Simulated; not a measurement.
# Geometry relaxation, with input and output: SiH$_{5}$OF

The run: geometry relaxation of SiH$_{5}$OF. Method and program: RKS PBE-D4/def2-TZVP.

The input holds or restrains some coordinates. It belongs to a series of runs on one base structure; here: pulled along the bonds that form and break, towards end B.

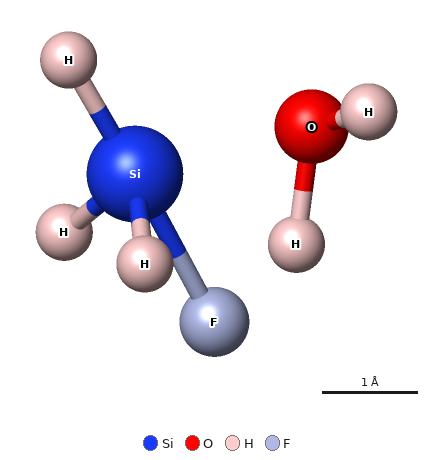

The input geometry (ball-and-stick view, seen at an oblique angle). Bond lengths as drawn: F–Si 1.89 Å, H–O 1.01 to 1.27 Å and H–Si 1.46 Å.

## The input
```yaml
crystal:
  periodic: [false, false, false]
  atoms:
    - { symbol: Si, position_ang: [0.0, 0.0, 0.0] }
    - { symbol: O, position_ang: [0.0, 0.0, 2.03] }
    - { symbol: H, position_ang: [-0.9095, -0.2814, 2.3671] }
    - { symbol: H, position_ang: [1.3768, 0.0, -0.4862] }
    - { symbol: H, position_ang: [-0.6877, 1.1914, -0.4862] }
    - { symbol: H, position_ang: [-0.6877, -1.1914, -0.4862] }
    - { symbol: F, position_ang: [0.9864, -1.498, 0.596] }
    - { symbol: H, position_ang: [0.6626, -1.0062, 1.6424] }
basis:
  gaussian: { orbitals: def2-TZVP }
hamiltonian:
  xc: pbe
  dispersion: d4
relax:
  f_tol: 0.15
  max_steps: 25
  restrain:
    - { distance: [0, 6], at: 1.59, k: 30.0 }
    - { distance: [7, 1], at: 1.01, k: 30.0 }
    - { distance: [0, 1], at: 2.88, k: 30.0 }
    - { distance: [7, 6], at: 2.12, k: 30.0 }
```

Run as:
```bash
dft run input.yaml --threads 4 --pin off --max-ram 5120MiB --backend cpu --events-out ev --progress --plain --runs-dir out
```

## Log
```
The last accepted step is kept in [file] (removed where the run ends without a failure and the disk answers)
Engine: dft, aarch64-unknown-linux-gnu
Functional definition: PBE
  parameter kappa = 0.804
  parameter beta = 0.06672455060314922
  exchange = pbe_x(kappa = kappa, mu = beta*pi^2/3)
  correlation = pbe_c(beta = beta)
779 factors; their error is unknown
mean field evaluation 1: about -12709.7275 eV, gradient 6.0e1 eV
mean field evaluation 2: about -12688.2211 eV, gradient 1.2e2 eV
mean field evaluation 4: about -12715.2804 eV, gradient 1.2e1 eV
mean field evaluation 8: about -12715.4718 eV, gradient 2.7e-1 eV
mean field evaluation 16: about -12715.4719 eV, gradient 1.8e-5 eV
mean field -12715.47185342 eV, -467.2849717568 hartree, gradient 1.8e-5 eV, S^2 0.000000; 0 other end points of the search recorded, 0 dependent functions left out
the calculation of the forces begins
reference -12715.47188890 eV, -467.2849730607 hartree; 18, 18 occupied and 111, 111 virtual orbitals, 779 factors
relax step   1: F+E_penalty+E_count = -12715.57261535 eV  Δ(F+E_penalty+E_count) = +0.000e0 eV  max|allowed force component| = 2.596e0 eV/Å  E_restraint = 25.84446858 eV  max|allowed force component, restraints' pulls added| = 2.630e1 eV/Å  Δτ_max = 0.0000 Å  (26 SCF iters, accepted)
  distance Si 0 - F 6 = 1.8900 Å
  distance H 7 - O 1 = 1.2656 Å
  distance Si 0 - O 1 = 2.0300 Å
  distance H 7 - F 6 = 1.2007 Å
these checks for a lower state are left out or cut short: starts, cluster_reference, orbital_swaps, neighbouring_geometries, increment
779 factors; their error is unknown
mean field -12715.25236388 eV, -467.2769056649 hartree, gradient 2.1e-5 eV, S^2 0.000000; 0 other end points of the search recorded, 0 dependent functions left out
[... from here on the field's lines of each further geometry are left out, up to the last ...]
relax step   2: F+E_penalty+E_count = -12715.35057767 eV  Δ(F+E_penalty+E_count) = +2.220e-1 eV  max|allowed force component| = 2.220e0 eV/Å  E_restraint = 10.67237257 eV  max|allowed force component, restraints' pulls added| = 1.810e1 eV/Å  Δτ_max = 0.1948 Å  (35 SCF iters, accepted)
relax step   3: F+E_penalty+E_count = -12715.38478096 eV  Δ(F+E_penalty+E_count) = -3.420e-2 eV  max|allowed force component| = 2.029e0 eV/Å  E_restraint = 2.78468346 eV  max|allowed force component, restraints' pulls added| = 8.098e0 eV/Å  Δτ_max = 0.1948 Å  (35 SCF iters, accepted)
relax step   4: F+E_penalty+E_count = -12715.90294347 eV  Δ(F+E_penalty+E_count) = -5.182e-1 eV  max|allowed force component| = 1.753e0 eV/Å  E_restraint = 0.18017264 eV  max|allowed force component, restraints' pulls added| = 1.517e0 eV/Å  Δτ_max = 0.1944 Å  (36 SCF iters, accepted)
relax step   5: F+E_penalty+E_count = -12716.56588555 eV  Δ(F+E_penalty+E_count) = -6.629e-1 eV  max|allowed force component| = 1.403e0 eV/Å  E_restraint = 0.03653081 eV  max|allowed force component, restraints' pulls added| = 8.314e-1 eV/Å  Δτ_max = 0.1948 Å  (29 SCF iters, accepted)
relax step   6: F+E_penalty+E_count = -12717.11511242 eV  Δ(F+E_penalty+E_count) = -5.492e-1 eV  max|allowed force component| = 9.788e-1 eV/Å  E_restraint = 0.02086272 eV  max|allowed force component, restraints' pulls added| = 7.717e-1 eV/Å  Δτ_max = 0.1999 Å  (34 SCF iters, accepted)
relax step   7: F+E_penalty+E_count = -12717.44153855 eV  Δ(F+E_penalty+E_count) = -3.264e-1 eV  max|allowed force component| = 9.688e-1 eV/Å  E_restraint = 0.01431662 eV  max|allowed force component, restraints' pulls added| = 3.370e-1 eV/Å  Δτ_max = 0.1950 Å  (28 SCF iters, accepted)
relax step   8: F+E_penalty+E_count = -12717.55422918 eV  Δ(F+E_penalty+E_count) = -1.127e-1 eV  max|allowed force component| = 8.955e-1 eV/Å  E_restraint = 0.01762035 eV  max|allowed force component, restraints' pulls added| = 1.197e-1 eV/Å  Δτ_max = 0.1997 Å  (28 SCF iters, accepted)
relax step   9: F+E_penalty+E_count = -12717.57180644 eV  Δ(F+E_penalty+E_count) = -1.758e-2 eV  max|allowed force component| = 1.024e0 eV/Å  E_restraint = 0.02027230 eV  max|allowed force component, restraints' pulls added| = 1.107e0 eV/Å  Δτ_max = 0.1949 Å  (27 SCF iters, accepted)
relax step  10: F+E_penalty+E_count = -12717.58302832 eV  Δ(F+E_penalty+E_count) = -1.122e-2 eV  max|allowed force component| = 1.520e0 eV/Å  E_restraint = 0.02048356 eV  max|allowed force component, restraints' pulls added| = 1.381e0 eV/Å  Δτ_max = 0.1969 Å  (28 SCF iters, accepted)
relax step  11: F+E_penalty+E_count = -12717.68967319 eV  Δ(F+E_penalty+E_count) = -1.066e-1 eV  max|allowed force component| = 7.188e-1 eV/Å  E_restraint = 0.01799958 eV  max|allowed force component, restraints' pulls added| = 1.945e-1 eV/Å  Δτ_max = 0.1994 Å  (28 SCF iters, accepted)
relax step  12: F+E_penalty+E_count = -12717.73635717 eV  Δ(F+E_penalty+E_count) = -4.668e-2 eV  max|allowed force component| = 8.305e-1 eV/Å  E_restraint = 0.02205039 eV  max|allowed force component, restraints' pulls added| = 5.308e-1 eV/Å  Δτ_max = 0.1951 Å  (27 SCF iters, accepted)
relax step  13: F+E_penalty+E_count = -12717.77455139 eV  Δ(F+E_penalty+E_count) = -3.819e-2 eV  max|allowed force component| = 5.903e-1 eV/Å  E_restraint = 0.01280999 eV  max|allowed force component, restraints' pulls added| = 1.031e-1 eV/Å  Δτ_max = 0.1999 Å  (27 SCF iters, accepted)
relax step  14: F+E_penalty+E_count = -12717.76567826 eV  Δ(F+E_penalty+E_count) = +8.873e-3 eV  max|allowed force component| = 1.120e0 eV/Å  E_restraint = 0.01406574 eV  max|allowed force component, restraints' pulls added| = 9.208e-1 eV/Å  Δτ_max = 0.1996 Å  (27 SCF iters, rejected (line search))
relax step  15: F+E_penalty+E_count = -12717.78335084 eV  Δ(F+E_penalty+E_count) = -8.799e-3 eV  max|allowed force component| = 5.401e-1 eV/Å  E_restraint = 0.01451113 eV  max|allowed force component, restraints' pulls added| = 2.064e-1 eV/Å  Δτ_max = 0.0962 Å  (28 SCF iters, accepted)
relax step  16: F+E_penalty+E_count = -12717.78922320 eV  Δ(F+E_penalty+E_count) = -5.872e-3 eV  max|allowed force component| = 5.531e-1 eV/Å  E_restraint = 0.01516356 eV  max|allowed force component, restraints' pulls added| = 2.228e-1 eV/Å  Δτ_max = 0.0984 Å  (28 SCF iters, accepted)
relax step  17: F+E_penalty+E_count = -12717.79400406 eV  Δ(F+E_penalty+E_count) = -4.781e-3 eV  max|allowed force component| = 5.646e-1 eV/Å  E_restraint = 0.01390948 eV  max|allowed force component, restraints' pulls added| = 6.041e-2 eV/Å  Δτ_max = 0.1458 Å  (27 SCF iters, accepted)
relax step  18: F+E_penalty+E_count = -12717.76980006 eV  Δ(F+E_penalty+E_count) = +2.420e-2 eV  max|allowed force component| = 1.249e0 eV/Å  E_restraint = 0.01282596 eV  max|allowed force component, restraints' pulls added| = 1.014e0 eV/Å  Δτ_max = 0.1955 Å  (27 SCF iters, rejected (line search))
the calculation of the forces begins
reference -12717.70087190 eV, -467.3668866751 hartree; 18, 18 occupied and 111, 111 virtual orbitals, 779 factors
relax step  19: F+E_penalty+E_count = -12717.79456755 eV  Δ(F+E_penalty+E_count) = -5.635e-4 eV  max|allowed force component| = 6.032e-1 eV/Å  E_restraint = 0.01380484 eV  max|allowed force component, restraints' pulls added| = 5.845e-2 eV/Å  Δτ_max = 0.0546 Å  (28 SCF iters, accepted)
  distance Si 0 - F 6 = 1.6117 Å
  distance H 7 - O 1 = 0.9891 Å
  distance Si 0 - O 1 = 2.8830 Å
  distance H 7 - F 6 = 2.1218 Å
779 factors; their error is unknown
mean field evaluation 160: about -12717.7008 eV, gradient 1.3e-2 eV
```

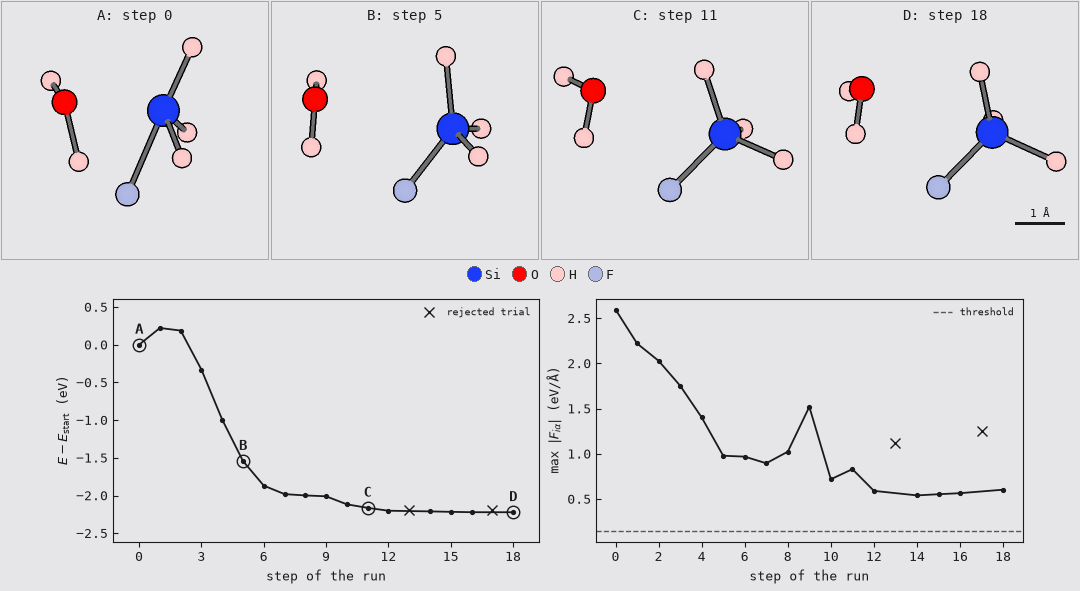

Frames of the restrained relaxation (ball-and-stick view, seen at a tilt) above the curves, on which the letters mark them (the first geometry is step 0 here and step 1 in the log).

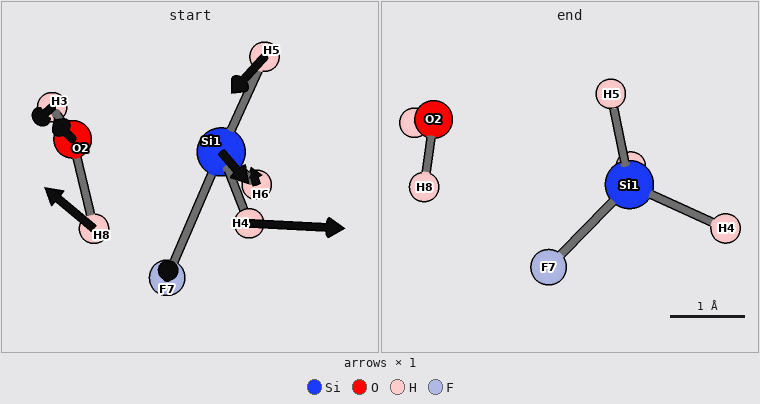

Before (left) and after (right) the restrained relaxation, at one scale (ball-and-stick view, seen at a tilt). The black arrows give the displacements, at true length. H4 moves most after the best rigid fit: 1.40 Å. By element the largest moves are H 1.40 Å, F 0.80 Å, O 0.61 Å, Si 0.60 Å. Among the contacts that change: Si1–F7 1.890 → 1.612 Å, O2–H8 1.266 → 0.989 Å, O2–H3 1.010 → 0.973 Å, Si1–H4 1.460 → 1.497 Å. Among the angles that change: H5–Si1–F7 176.6° → 110.4°, H4–Si1–F7 67.2° → 105.0°, H6–Si1–F7 72.8° → 109.8°. The energy falls by 2.222 eV in 18 geometry steps. The largest force component goes from 2.6 to 0.6 eV/Å. The line search rejected the trial steps at points 13, 17 (counted from 0) and went back. (Atoms are counted from 1 in the order of the input.)

```
mean field -12717.70083465 eV, -467.3668853061 hartree, gradient 7.6e-6 eV, S^2 0.000000; 1 other end points of the search recorded, 0 dependent functions left out
the calculation of the forces begins
reference -12717.70087190 eV, -467.3668866751 hartree; 18, 18 occupied and 111, 111 virtual orbitals, 779 factors
Total energy: -12717.79460480 eV, -467.3703312957 hartree
Atom 0 at     0.389583    -0.214663    -0.414622 Å, force    -0.419580     0.306223    -0.498515 eV/Å
Atom 1 at    -0.524698    -0.139995     2.318521 Å, force     0.520666    -0.383482     0.120551 eV/Å
Atom 2 at    -1.214849    -0.778797     2.568274 Å, force     0.047006     0.033312    -0.024768 eV/Å
Atom 3 at     1.011494    -0.318885    -1.771992 Å, force    -0.007154    -0.002900     0.005560 eV/Å
Atom 4 at     0.252802     1.217175    -0.039114 Å, force     0.003429    -0.004626     0.002051 eV/Å
Atom 5 at    -0.913797    -0.936937    -0.420490 Å, force     0.013867     0.004763    -0.010970 eV/Å
Atom 6 at     1.422100    -0.957927     0.574808 Å, force     0.444946    -0.310933     0.382195 eV/Å
Atom 7 at     0.318265    -0.655572     2.361515 Å, force    -0.603181     0.357643     0.023896 eV/Å
Dipole moment:    -0.177519    -0.242804     0.066256 e Å
```

## Trajectory as extended XYZ (Å, eV, eV/Å), 13 of the 19 frames kept, from step=1 to step=19
```
8
Properties=species:S:1:pos:R:3:forces:R:3 step=1 energy=-12715.57261
Si    0.0000    0.0000    0.0000    0.6095  -0.7276   0.3788
O     0.0000    0.0000    2.0300   -0.8907  -0.7942  -1.5011
H    -0.9095   -0.2814    2.3671    1.3307   0.4005  -0.5243
H     1.3768    0.0000   -0.4862    0.4305   1.6164  -0.8151
H    -0.6877    1.1914   -0.4862   -0.5912   0.8530   0.4768
H    -0.6877   -1.1914   -0.4862   -1.3399   0.1234  -0.5281
F     0.9864   -1.4980    0.5960    0.8761  -1.7978   2.5956
H     0.6626   -1.0062    1.6424   -0.4250   0.3262  -0.0826
8
Properties=species:S:1:pos:R:3:forces:R:3 step=3 energy=-12715.38478
Si    0.0948   -0.1334   -0.2725    0.0495   0.0242   0.7649
O     0.0369   -0.0374    2.3245   -0.1247  -0.3268  -1.2127
H    -0.9126   -0.2911    2.3818    0.5386  -0.0979   0.0985
H     1.4454    0.0599   -0.5504    1.7939   1.8527  -1.6031
H    -0.6880    1.1877   -0.4642    0.1746  -0.4020   0.7069
H    -0.7582   -1.2230   -0.5337   -2.0286  -0.6108  -1.1476
F     0.9865   -1.5164    0.3246    0.0417  -0.7050   1.8755
H     0.5361   -0.8319    1.9668   -0.4451   0.2656   0.5176
8
Properties=species:S:1:pos:R:3:forces:R:3 step=4 energy=-12715.90294
Si    0.1558   -0.2137   -0.3787   -0.2817   0.3522   0.3856
O     0.0173   -0.0170    2.4366   -0.3289   0.3105  -0.5663
H    -0.9176   -0.2942    2.4025    0.1095  -0.0105   0.1505
H     1.5208    0.1616   -0.6665    0.6171   1.1097  -1.3242
H    -0.6603    1.1328   -0.4147    0.4438  -0.6953   0.6379
H    -0.8565   -1.2350   -0.6216   -1.0429   0.0204  -1.1081
F     0.9631   -1.5209    0.2617    0.2700  -0.6580   1.7534
H     0.5182   -0.7991    2.1576    0.2132  -0.4289   0.0714
8
Properties=species:S:1:pos:R:3:forces:R:3 step=5 energy=-12716.56589
Si    0.1928   -0.2683   -0.3928   -0.2203   0.4166  -0.3433
O    -0.0097    0.0164    2.4580    0.5425  -0.8288  -0.5992
H    -0.9308   -0.2961    2.4359   -0.0400  -0.0059   0.1227
H     1.5307    0.2414   -0.8439   -0.3182   0.1157  -0.8314
H    -0.6049    1.0526   -0.3243    0.3122  -0.4543   0.7594
H    -0.9198   -1.2074   -0.7813    0.0782   0.2866  -0.7851
F     0.9552   -1.5170    0.3410    0.1643  -0.2875   1.4025
H     0.5273   -0.8072    2.2843   -0.5187   0.7577   0.2744
8
Properties=species:S:1:pos:R:3:forces:R:3 step=7 energy=-12717.44154
Si    0.2187   -0.3074   -0.4115   -0.2491   0.4128  -0.9688
O    -0.0402    0.0559    2.4433    0.3892  -0.7196   0.2345
H    -0.9494   -0.2858    2.4866   -0.0588   0.0667   0.0933
H     1.4090    0.1719   -1.1839   -0.2095  -0.0138  -0.2060
H    -0.5247    0.9345    0.0063    0.2157  -0.3328   0.3190
H    -0.7964   -1.1449   -1.1356    0.1331   0.1726  -0.1896
F     0.9122   -1.4415    0.5027    0.2136  -0.3283   0.7256
H     0.5117   -0.7684    2.4689   -0.4340   0.7424  -0.0080
8
Properties=species:S:1:pos:R:3:forces:R:3 step=9 energy=-12717.57181
Si    0.2656   -0.3201   -0.4589   -0.1862   0.2475  -0.9512
O    -0.1186    0.0470    2.3917   -0.8161  -0.8797   0.9114
H    -1.0203   -0.2357    2.7123    1.0238   0.3637  -0.3045
H     1.3350    0.1429   -1.3979   -0.0111  -0.0027   0.0304
H    -0.3932    0.8513    0.1569    0.0395   0.0437   0.0098
H    -0.7427   -1.1211   -1.2195   -0.0340   0.0142   0.0310
F     0.9906   -1.3763    0.5183    0.3407  -0.3555   0.3329
H     0.4246   -0.7736    2.4740   -0.3566   0.5688  -0.0598
8
Properties=species:S:1:pos:R:3:forces:R:3 step=10 energy=-12717.58303
Si    0.2960   -0.3183   -0.4885   -0.2632   0.3241  -0.8883
O    -0.2241    0.0127    2.3469   -1.1312  -1.1177   1.5200
H    -1.0275   -0.2483    2.9087    1.3803   0.5128  -0.9464
H     1.3347    0.1227   -1.4727   -0.0155  -0.0632   0.0018
H    -0.3108    0.8801    0.1328    0.0641   0.0220  -0.0039
H    -0.7549   -1.1250   -1.1874    0.0208   0.0342   0.0550
F     1.0539   -1.3382    0.5022    0.3571  -0.3117   0.3553
H     0.3736   -0.7713    2.4351   -0.4123   0.5995  -0.0935
8
Properties=species:S:1:pos:R:3:forces:R:3 step=11 energy=-12717.68967
Si    0.3258   -0.2909   -0.4870   -0.0854   0.4102  -0.7188
O    -0.3408   -0.0782    2.3205    0.2297  -0.5395   0.3876
H    -1.0721   -0.2979    2.9249    0.1298  -0.0273  -0.0429
H     1.2704    0.0243   -1.6098   -0.0818  -0.0596   0.0085
H    -0.1510    0.9825    0.1029    0.0485   0.0104  -0.0150
H    -0.8048   -1.1132   -1.0081   -0.0322  -0.0223   0.0888
F     1.1976   -1.2011    0.5195    0.3302  -0.3056   0.3185
H     0.3159   -0.8111    2.4140   -0.5388   0.5337  -0.0269
8
Properties=species:S:1:pos:R:3:forces:R:3 step=13 energy=-12717.77455
Si    0.3919   -0.2365   -0.4637   -0.4095   0.3724  -0.5346
O    -0.5369   -0.1741    2.2646    0.5490  -0.4421   0.2272
H    -1.1661   -0.5691    2.8914   -0.0164   0.0056  -0.0574
H     1.1139   -0.1915   -1.7691    0.0424  -0.0283  -0.0539
H     0.1509    1.1547    0.0017    0.0139  -0.0193   0.0104
H    -0.8626   -1.0180   -0.6320   -0.0349  -0.0031   0.0334
F     1.3750   -1.0160    0.5459    0.4458  -0.3103   0.4043
H     0.2747   -0.7351    2.3380   -0.5903   0.4251  -0.0294
8
Properties=species:S:1:pos:R:3:forces:R:3 step=15 energy=-12717.78335
Si    0.3935   -0.2262   -0.4552   -0.3921   0.3102  -0.5157
O    -0.5282   -0.1643    2.2764    0.3139  -0.5401   0.3501
H    -1.1937   -0.6291    2.8214    0.1704   0.1405  -0.2023
H     1.0891   -0.2355   -1.7811   -0.0095  -0.0077   0.0169
H     0.1827    1.1782   -0.0138    0.0110  -0.0155  -0.0167
H    -0.8782   -0.9952   -0.5666    0.0114   0.0180   0.0149
F     1.3949   -0.9852    0.5544    0.4311  -0.3049   0.3706
H     0.2808   -0.7282    2.3414   -0.5362   0.3994  -0.0177
8
Properties=species:S:1:pos:R:3:forces:R:3 step=16 energy=-12717.78922
Si    0.3904   -0.2219   -0.4440   -0.3527   0.3228  -0.4756
O    -0.5154   -0.1539    2.2931    0.2756  -0.5531   0.3004
H    -1.2129   -0.6767    2.7374    0.2104   0.1668  -0.1718
H     1.0634   -0.2638   -1.7815   -0.0173  -0.0152   0.0216
H     0.2071    1.1943   -0.0284   -0.0072  -0.0178  -0.0154
H    -0.8908   -0.9786   -0.5178    0.0067   0.0117   0.0085
F     1.4054   -0.9672    0.5634    0.4253  -0.3091   0.3423
H     0.2937   -0.7179    2.3547   -0.5409   0.3937  -0.0100
8
Properties=species:S:1:pos:R:3:forces:R:3 step=17 energy=-12717.79400
Si    0.3882   -0.2153   -0.4219   -0.4119   0.3081  -0.5081
O    -0.5084   -0.1428    2.3161    0.5094  -0.3484   0.1171
H    -1.2182   -0.7395    2.6060    0.0002  -0.0088  -0.0096
H     1.0274   -0.3033   -1.7726   -0.0030  -0.0009   0.0092
H     0.2303    1.2127   -0.0399    0.0061  -0.0071   0.0031
H    -0.9062   -0.9519   -0.4545   -0.0016   0.0053   0.0075
F     1.4135   -0.9579    0.5746    0.4654  -0.3168   0.3745
H     0.3143   -0.6877    2.3691   -0.5646   0.3685   0.0063
8
Properties=species:S:1:pos:R:3:forces:R:3 step=19 energy=-12717.79457
Si    0.3896   -0.2147   -0.4146   -0.4196   0.3062  -0.4985
O    -0.5247   -0.1400    2.3185    0.5207  -0.3835   0.1206
H    -1.2148   -0.7788    2.5683    0.0470   0.0333  -0.0248
H     1.0115   -0.3189   -1.7720   -0.0072  -0.0029   0.0056
H     0.2528    1.2172   -0.0391    0.0034  -0.0046   0.0021
H    -0.9138   -0.9369   -0.4205    0.0139   0.0048  -0.0110
F     1.4221   -0.9579    0.5748    0.4449  -0.3109   0.3822
H     0.3183   -0.6556    2.3615   -0.6032   0.3576   0.0239
```

## Results in brief

```csv
quantity,value
outcome,converged under the restraints of the input
total energy,−12717.7946 eV
mean-field energy,−12717.7009 eV
"largest force (length of the vector) at the end, held atoms and coordinates included",0.720 eV/Å
hardware,"4 threads of Arm Neoverse V1, 24 GiB of memory available, shared host"
wall time,15 s (CPU time 55 s)
peak memory,0.2 GiB
```
